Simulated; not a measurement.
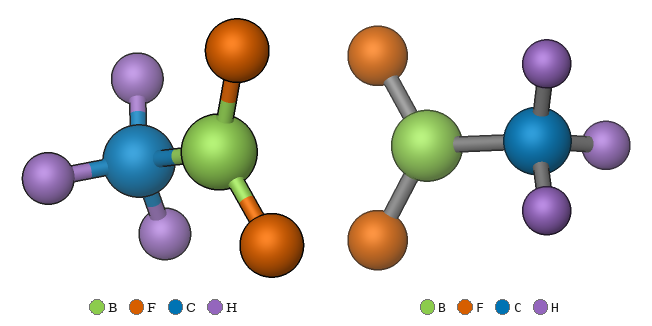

The same structure drawn twice, from different directions.

The geometry was computed by an optimisation with PBE0-D4/def2-TZVP.

Description:

The molecule is CH₃BF₂. This geometry has Cs symmetry. Coordination: 1 B trigonal planar; 1 C tetrahedral.

The parts below concern this one geometry. Atoms keep their numbers from picture to picture.

## Vibrations

Harmonic vibrations computed with RKS PBE0-D4/def2-TZVP at a stationary point of the same level.

> How many vibrational modes are there, and where do they lie?

15 modes: 27, 334, 469, 492, 789, 883, 916, 1278, 1390, 1393, 1462, 1463, 3052, 3124, 3162 cm⁻¹.

## Electronic properties

Level of theory: RKS PBE0-D4/def2-TZVPP.

> Give the HOMO energy (Kohn–Sham orbital) at this level.

−10.26 eV.

> Estimate the HOMO–LUMO gap.

10.64 eV.

> Give the dispersion correction at this level.

−6.5 kJ/mol.

## Charges

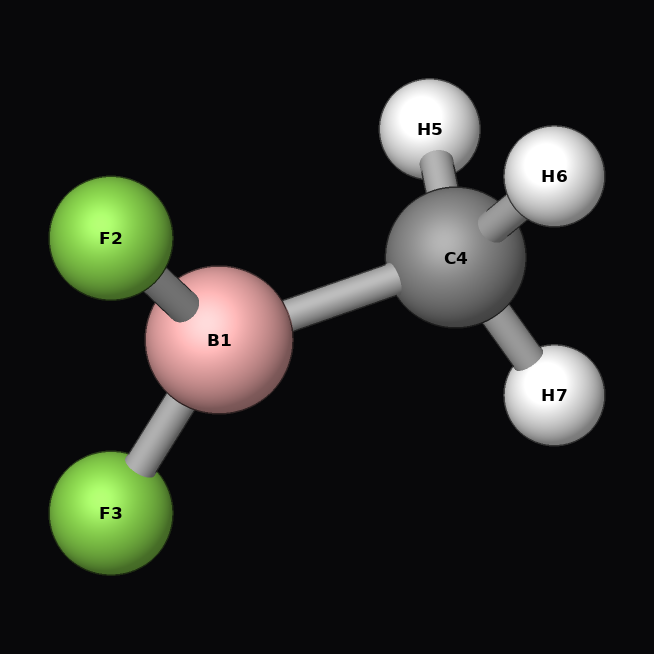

The questions are on Mulliken charges. Level of theory: RKS PBE0-D4/def2-TZVP.

> Which atom carries the highest charge (most positive or least negative)?

B1 (0.50 e).

> And the lowest?

C4 (−0.47 e).

Give the Mulliken charges atom by atom.

```csv
atom,value (e)
B1,0.50
F2,−0.24
F3,−0.24
C4,−0.47
H5,0.15
H6,0.15
H7,0.15
```

Mulliken values depend strongly on the basis set and can even reverse the polarity of a bond.

Wall-clock times with 7 atoms in the input: PBE0-D4/def2-TZVPP, 0.95 s; PBE0-D4/def2-TZVP relaxation, 8 s; PBE0-D4/def2-TZVP vibrational analysis, 30 s. They ran on 4 threads of Arm Neoverse V2. Launch command: `dft run in.yaml --threads 4 --pin off --events-out ev --progress --plain --max-ram 9574MiB`. Each time covers all that its run computed. The hosts were shared, so the times are rough. The program was a development build.
